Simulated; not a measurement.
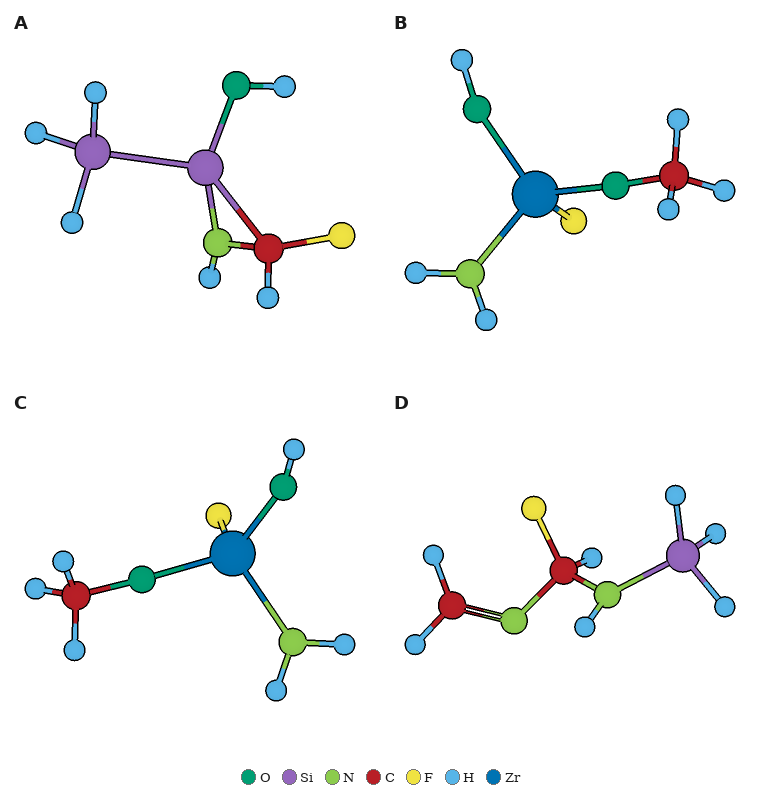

(Drawn from a calculation with the program.)

The species is neutral and a spin singlet.

Question: Match each picture to its SMILES.
(1) C[O][Zr@@]([NH2])([OH])[F]
(2) C[O][Zr@]([NH2])([OH])[F]
(3) O[Si@@]1([SiH3])N[C@H]1F
(4) C=N[C@@H](F)N[SiH3]

Answer: A is (3), B is (1), C is (2), D is (4).

Cost: 4 timed runs behind this needed 17 s to 2.6 min of wall time each, on 2 threads of AMD EPYC 7R13, plus one NVIDIA H100 GPU for 3 of the runs. Shared hosts and GPUs; development build.
